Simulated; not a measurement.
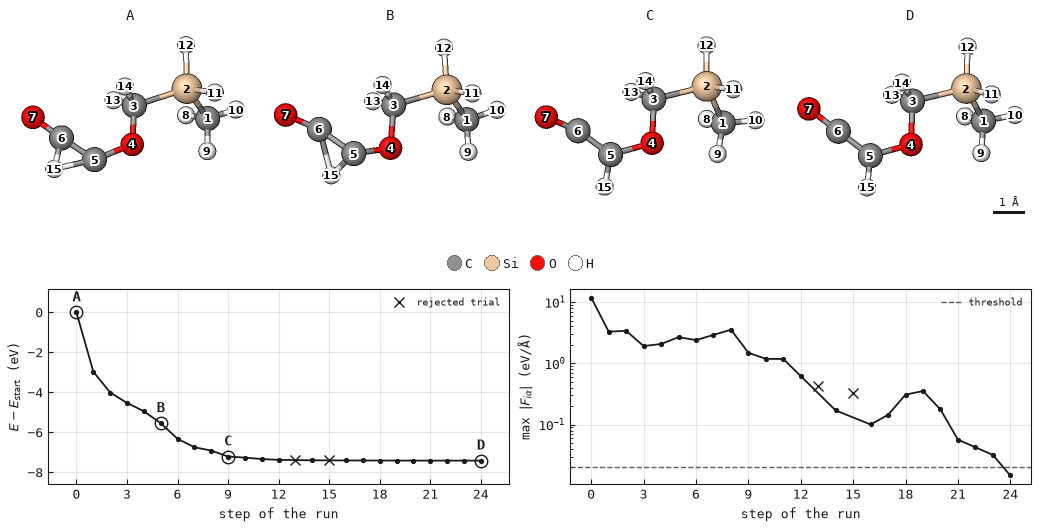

Frames of a relaxation of C4H8O2Si, marked on the history of the run. The picture is a ball-and-stick view, seen at a tilt.

The run was meant to prepare an end point of a later path (hydrogen shift) calculation, from a guessed geometry; whether the relaxed structure still is that end point isn't judged here.

These are results of RKS B3LYP-D4/STO-3G, not measurements.

The input:
```yaml
crystal:
  periodic: [false, false, false]
  atoms:
    - { symbol: C, position_ang: [0.2792, -2.1472, -1.3054] }
    - { symbol: Si, position_ang: [1.3008, -0.8839, -0.4308] }
    - { symbol: C, position_ang: [0.2716, 0.6087, 0.1436] }
    - { symbol: O, position_ang: [-0.7166, 0.3001, 1.0342] }
    - { symbol: C, position_ang: [-1.5379, 1.3353, 1.4874] }
    - { symbol: C, position_ang: [-1.3617, 2.5975, 1.1658] }
    - { symbol: O, position_ang: [-1.1643, 3.7038, 0.8567] }
    - { symbol: H, position_ang: [-0.207, -1.629, -2.197] }
    - { symbol: H, position_ang: [-0.5566, -2.4626, -0.6202] }
    - { symbol: H, position_ang: [0.8178, -2.9582, -1.6406] }
    - { symbol: H, position_ang: [1.9482, -1.5408, 0.7521] }
    - { symbol: H, position_ang: [2.4022, -0.4098, -1.3254] }
    - { symbol: H, position_ang: [-0.1364, 1.1373, -0.7503] }
    - { symbol: H, position_ang: [0.9704, 1.2958, 0.6907] }
    - { symbol: H, position_ang: [-2.26, 2.50094, 1.77558] }
basis:
  gaussian: { orbitals: STO-3G }
hamiltonian:
  xc: b3lyp
  dispersion: d4
relax:
  f_tol: 0.02
  max_steps: 50
```

Run as
```bash
dft run input.yaml --threads 1 --pin off --max-ram 2048MiB --backend cpu --events-out ev --progress --plain --runs-dir out
```

> Describe the path.

The energy falls by 7.408 eV in 22 accepted moves (24 points after the start). Largest force component: 12 eV/Å at the start, 0.015 eV/Å at the end. The line search rejected the trial steps at points 13, 15 of the run, counted from 0. The atom that moves furthest after the best rigid fit is H15 (1.26 Å). By element the largest moves are H 1.26 Å, O 0.32 Å, C 0.26 Å, Si 0.06 Å. Among the contacts that change: C6–H15 1.090 → 2.116 Å, C5–H15 1.401 → 1.098 Å, C3–O4 1.366 → 1.485 Å, C1–H10 1.030 → 1.097 Å. Bonds break: C6–H15 (1.09 → 2.12 Å). Among the angles between lasting bonds that change: C6–C5–H15 47.2° → 120.4°, O4–C5–H15 170.5° → 113.6°, C3–O4–C5 118.0° → 109.9°. Cost: 57 s on 1 thread of Intel(R) Xeon(R) 6975P-C (Granite Rapids) (shared host), peak memory 0.23 GiB. From step 0 to 5: H15 moves most (0.87 Å), energy −5.537 eV. From step 5 to 9: H15 moves most (0.59 Å), energy −1.667 eV. From step 9 to 24: H15 moves most (0.59 Å), energy −0.204 eV.

Limits of the set-up: STO-3G is a minimal basis, so the numbers are rough.
